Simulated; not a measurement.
**C3H9GaO3: one change and its effect**

System: C3H9GaO3 (Ga(OMe)3), multiplicity 3.
Method of the first run: UKS r2SCAN-D4/def2-TZVP.

The geometry comes from this level: PBE-D4/def2-SVP. Text and figures count atoms from 1; the logs count them from 0 in places.

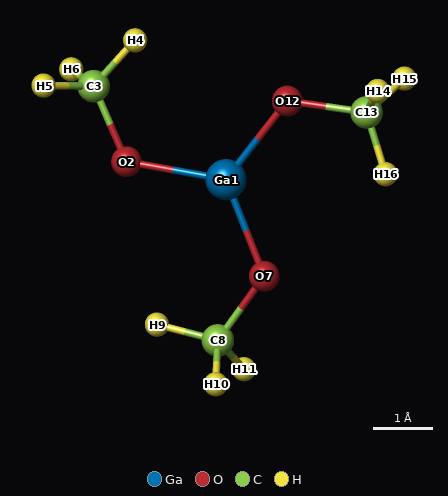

The input geometry (ball-and-stick view, seen at a tilt; atoms are numbered from 1 in the order of the input). Sticks mark near contacts. Bond lengths as drawn: C–H 1.11 Å, C–O 1.42 Å and Ga–O 1.79 Å.

## Input file, the first run
```yaml
crystal:
  periodic: [false, false, false]
  atoms:
    - {symbol: Ga, position_ang: [0.000220, -0.000562, 0.000679]}
    - {symbol: O, position_ang: [1.419762, 0.417174, -1.008071]}
    - {symbol: C, position_ang: [2.599402, -0.370514, -1.009542]}
    - {symbol: H, position_ang: [2.554027, -1.251450, -0.330488]}
    - {symbol: H, position_ang: [3.471134, 0.249859, -0.700428]}
    - {symbol: H, position_ang: [2.804853, -0.746565, -2.037546]}
    - {symbol: O, position_ang: [-1.462800, 1.031444, -0.042441]}
    - {symbol: C, position_ang: [-1.540680, 2.190819, -0.856009]}
    - {symbol: H, position_ang: [-0.625803, 2.378556, -1.461793]}
    - {symbol: H, position_ang: [-1.716901, 3.089880, -0.222686]}
    - {symbol: H, position_ang: [-2.399822, 2.104106, -1.559318]}
    - {symbol: O, position_ang: [0.044336, -1.447409, 1.055205]}
    - {symbol: C, position_ang: [-1.058842, -1.820273, 1.865247]}
    - {symbol: H, position_ang: [-0.740503, -1.887186, 2.930262]}
    - {symbol: H, position_ang: [-1.432142, -2.825648, 1.564376]}
    - {symbol: H, position_ang: [-1.916241, -1.112242, 1.812573]}
basis:
  gaussian: {orbitals: def2-TZVP, initial_orbitals: start.molden}
magnetization: {spin_polarized: true, initial_magnetization: 2}
hamiltonian: {xc: r2scan, dispersion: d4}
scf: {omitted_lower_state_checks: [starts]}
output: {orbitals: {seedname: orbitals}}
```

Command:
```bash
dft run in.yaml --threads 4 --pin off --events-out ev --progress --plain --max-ram 8704MiB
```

Hardware: 4 threads of Arm Neoverse V2, 23 GiB of memory available, shared host.

## Output (the first run)
```
Functional definition: r2SCAN
  parameter k0 = 0.174
  parameter k1 = 0.065
  parameter a1 = 4.9479
  exchange = r2scan_x(k0 = k0, k1 = k1, a1 = a1)
  correlation = r2scan_c
these checks for a lower state are left out or cut short: starts
1757 factors; their error is unknown
mean field evaluation 1: about -61771.9040 eV, gradient 5.5e0 eV
mean field evaluation 2: about -61771.9978 eV, gradient 1.7e-1 eV
mean field evaluation 4: about -61771.9536 eV, gradient 1.7e-2 eV
mean field evaluation 8: about -61771.9537 eV, gradient 2.0e-5 eV
mean field evaluation 16: about -61771.9537 eV, gradient 4.1e-6 eV
mean field -61771.95366404 eV, -2270.0774266195 hartree, gradient 4.1e-6 eV, S^2 2.004896; 0 other end points of the search recorded, 0 dependent functions left out
reference -61771.95368288 eV, -2270.0774273118 hartree; 42, 40 occupied and 246, 248 virtual orbitals, 1757 factors
Total energy: -61772.03821510 eV, -2270.0805338137 hartree
Checks for a lower state left out: starts
```

The second run used a changed input.

## The two runs side by side

```tsv
quantity	the first run	the second run
outcome	converged	converged
total energy (hartree)	−2270.080534	−2270.251720
HOMO (eV)	−2.11	−6.58
LUMO (eV)	−6.42	−1.55
⟨S²⟩	2.005	–
basis functions	288	288
wall time (shared host)	22 s	7.5 s
```

What was changed in the input?

The change (lines with − go, lines with + come):
```diff
-magnetization: {spin_polarized: true, initial_magnetization: 2}
```

With the same method and basis, the second run lies 107.4 kcal/mol lower. The HOMO goes from −2.11 to −6.58 eV. The LUMO goes from −6.42 to −1.55 eV. Where the LUMO lies below the HOMO, the two belong to different spins, or the levels aren't filled from the bottom. On the same kind of shared host the second run took about 0.34 times as long.

## Output (the second run)
```
Functional definition: r2SCAN
  parameter k0 = 0.174
  parameter k1 = 0.065
  parameter a1 = 4.9479
  exchange = r2scan_x(k0 = k0, k1 = k1, a1 = a1)
  correlation = r2scan_c
these checks for a lower state are left out or cut short: starts
1757 factors; their error is unknown
mean field evaluation 1: about -61776.5958 eV, gradient 7.7e0 eV
mean field evaluation 2: about -61776.6611 eV, gradient 8.1e-2 eV
mean field evaluation 4: about -61776.6119 eV, gradient 4.6e-4 eV
mean field -61776.61187057 eV, -2270.2486125519 hartree, gradient 9.5e-6 eV, S^2 0.000000; 0 other end points of the search recorded, 0 dependent functions left out
reference -61776.61188709 eV, -2270.2486131592 hartree; 41, 41 occupied and 247, 247 virtual orbitals, 1757 factors
Total energy: -61776.69641932 eV, -2270.2517196611 hartree
Checks for a lower state left out: starts
```
